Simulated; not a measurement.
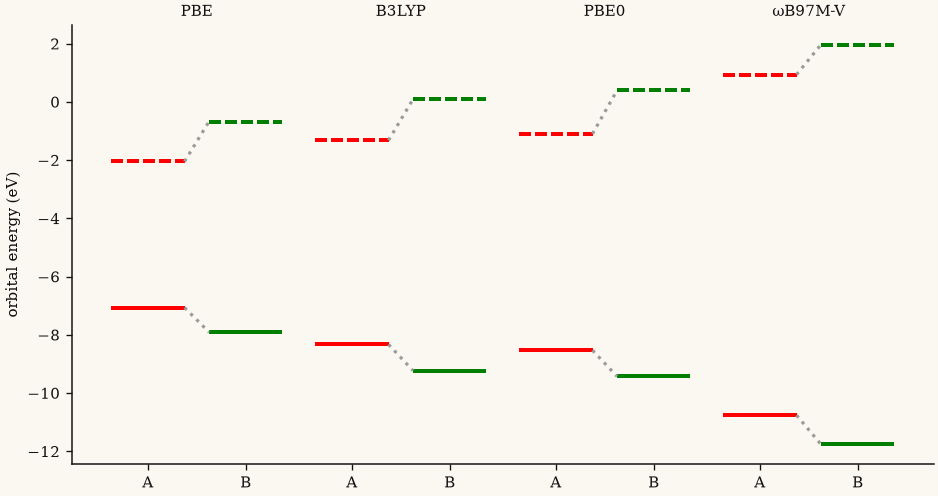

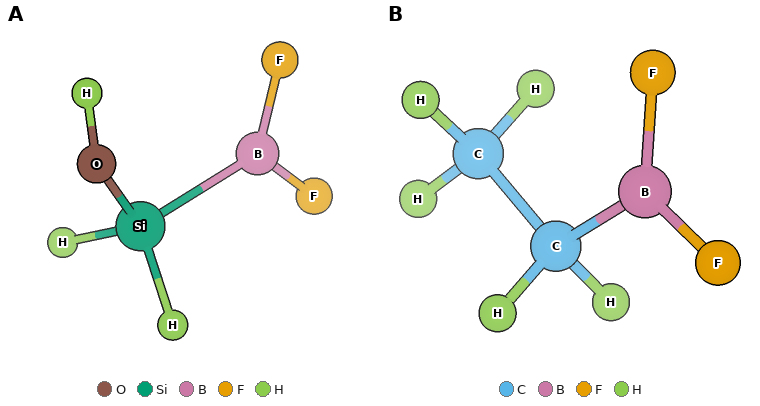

One change: A, BSiH₃OF₂ (SMILES O[SiH2]B(F)F), becomes B, C₂H₅BF₂ (SMILES CCB(F)F). SiH₃O (bound through Si) on B is replaced by C₂H₅. HOMO (solid) and LUMO (dashed) computed in def2-TZVPP at PBE0-D4/def2-TZVP geometries, both minima by their frequencies, gas phase. Empty levels above zero depend strongly on the basis.

Question: What does the change do to HOMO and LUMO?

Answer: PBE: the HOMO falls by 0.84 eV, the LUMO rises by 1.37 eV, and the separation goes from 5.02 to 7.23 eV. B3LYP: the HOMO falls by 0.90 eV, the LUMO rises by 1.41 eV, and the separation goes from 7.01 to 9.32 eV. PBE0: the HOMO falls by 0.89 eV, the LUMO rises by 1.49 eV, and the separation goes from 7.44 to 9.82 eV. ωB97M-V: the HOMO falls by 1.00 eV, the LUMO rises by 1.03 eV, and the separation goes from 11.70 to 13.73 eV.

Question: Do the functionals agree on the effect?

Answer: They agree on the direction for both levels; the HOMO shift lies between −1.00 and −0.84 eV and the LUMO shift between 1.03 and 1.49 eV, while the separations themselves differ by up to 6.7 eV between functionals.

Known limits of this run: one conformer of each flexible molecule.
